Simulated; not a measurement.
## Electronic structure of H6Si2···H2O in real space

Input

```
crystal:
  periodic: [false, false, false]
  atoms:
    - { symbol: Si, position_ang: [0.389868, -0.323454, -0.55569] }
    - { symbol: O, position_ang: [-0.818447, 0.04109, 2.038347] }
    - { symbol: H, position_ang: [-1.294197, -0.80745, 2.13283] }
    - { symbol: H, position_ang: [1.311731, -0.421929, -1.743746] }
    - { symbol: Si, position_ang: [-0.782178, 1.709213, -0.496399] }
    - { symbol: H, position_ang: [-2.23341, 1.483553, -0.200571] }
    - { symbol: H, position_ang: [-0.196559, 2.61763, 0.543038] }
    - { symbol: H, position_ang: [-0.691371, 2.419909, -1.821941] }
    - { symbol: H, position_ang: [-0.524999, -1.513662, -0.621237] }
    - { symbol: H, position_ang: [1.251496, -0.4997, 0.632462] }
    - { symbol: H, position_ang: [0.134566, -0.225999, 2.102707] }
basis:
  gaussian: { orbitals: "6-31G*" }
hamiltonian:
  xc: pbe
relax:
  f_tol: 0.03
  max_steps: 50
output:
  orbitals: {}
```

Run with:

```sh
dft run input.yaml --threads 1 --pin off --max-ram 2048MiB --backend cpu --events-out ev --progress --plain --runs-dir out
```

The fields are those of the run's last geometry, not of the input's.

Method: RKS PBE/6-31G*.

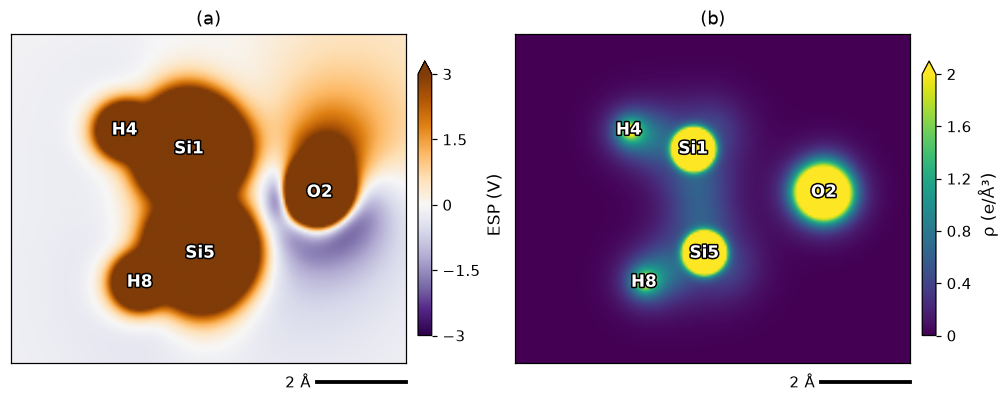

Figure 1. (a) electrostatic potential; (b) electron density on the plane of atoms Si1, Si5 and H8.

What does the map show?

- Atoms in the plane: Si, O and H.
- Si5···O2 (3.00 Å): the density falls to about 0.09 e/Å³ on the way.
- Si–Si (2.35 Å): ρ at the midpoint is about 0.61 e/Å³.
- Si–H (1.51 Å): the density is about 0.75 e/Å³ at the midpoint.
- Outside the dense part of the complex the potential is most negative (−1.8 V) near O2.

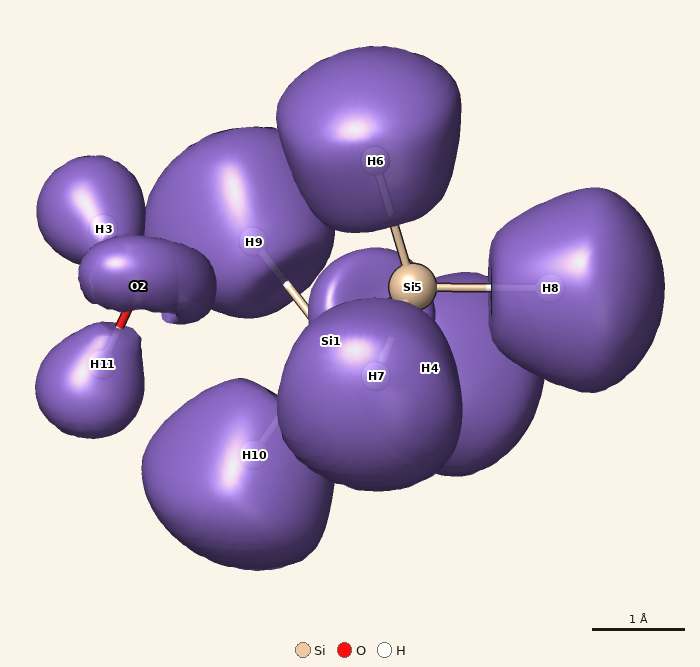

Figure 2. Isosurface of the ELF at 0.85 (purple), seen from one side. Core shells and regions of very low density are left out.

What do the ELF domains correspond to?

The surface consists of one region between bonded Si–Si atoms (shared pairs), eight regions around hydrogen nuclei and one lobe on O, pointing away from the bonds (lone pairs, which may merge into one lobe). Along the contacts the grid gives the following. Si5···O2 (3.00 Å): the ELF dips to about 0.05 between them. Si–Si (2.35 Å): the ELF peaks at about 1 between the atoms (a covalent bond).

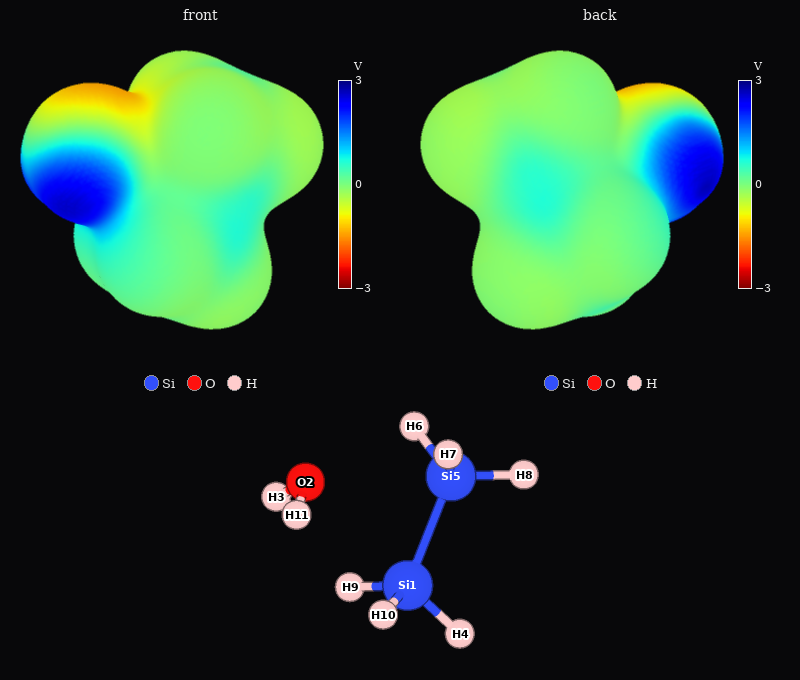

Figure 3. The electrostatic potential painted on the density surface at 0.002 e/bohr³, seen from the front and from behind; the colour scale runs from red (negative) to blue (positive). The bare structure is drawn below in the same view.

Describe the electrostatic potential map.

The most negative region (about −1.4 V, or −32 kcal/mol for a unit charge) lies over O2, the most positive (about +2.6 V, or +60 kcal/mol for a unit charge) over H3 and H11. O2 is a likely acceptor of a hydrogen bond.

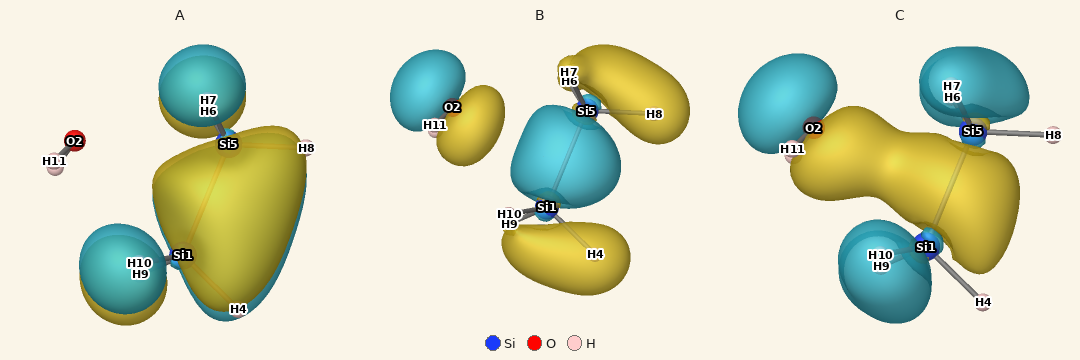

Figure 4. Three frontier orbitals at ±0.08 Å⁻³ᐟ² (yellow and cyan are the two phases), in no order.

Which picture is the HOMO−1, the HOMO and the LUMO?

C is the HOMO−1 (−7.29 eV). It lies mainly on O2 (about 45 %), Si1 (about 20 %) and Si5 (about 15 %). B is the HOMO (−6.72 eV). Its weight (Hirshfeld) is mainly on O2 (about 35 %), Si1 (about 25 %), Si5 (about 25 %) and H4 (about 5 %). A is the LUMO (−0.26 eV). By Hirshfeld shares it lies mainly on Si1 (about 35 %), Si5 (about 30 %), H9 (about 5 %), H10 (about 5 %), H6 (about 5 %) and H7 (about 5 %); π-bonding across Si1–Si5.

What is the HOMO–LUMO gap?

6.46 eV between the orbital energies.

The PBE/6-31G* relaxation behind this (11 atoms in its input) took 23 s on one thread of Arm Neoverse V2, with a peak memory of 0.11 GiB. The host was shared, and the program was a development build.
